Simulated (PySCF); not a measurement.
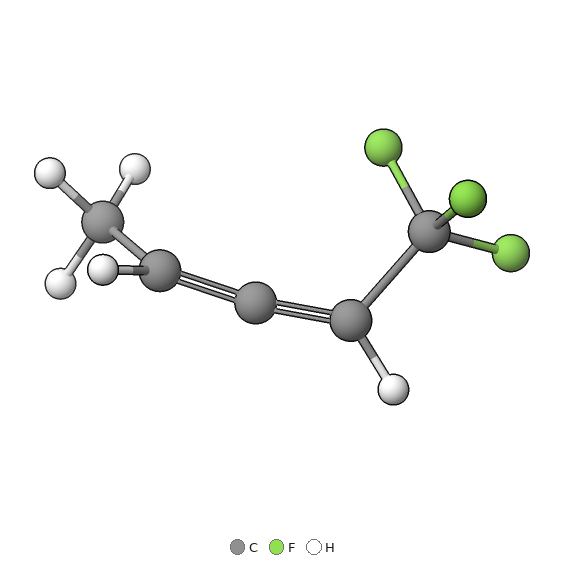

The picture shows a molecular structure as a ball-and-stick model.

Geometry: a frame of a GFN2-xTB molecular-dynamics simulation, not a minimum.

### What is the molecular formula?

C5H5F3, 13 atoms: 5 carbon, 5 hydrogen and 3 fluorine.

### Describe its rings.

It has no ring.

The PBE0/pcSseg-1 NMR shielding run behind this (13 atoms in its input) needed 7.6 s of wall time on one thread of AMD EPYC 9R45, with a peak memory of 0.77 GiB. The host was shared, so the time is rough.
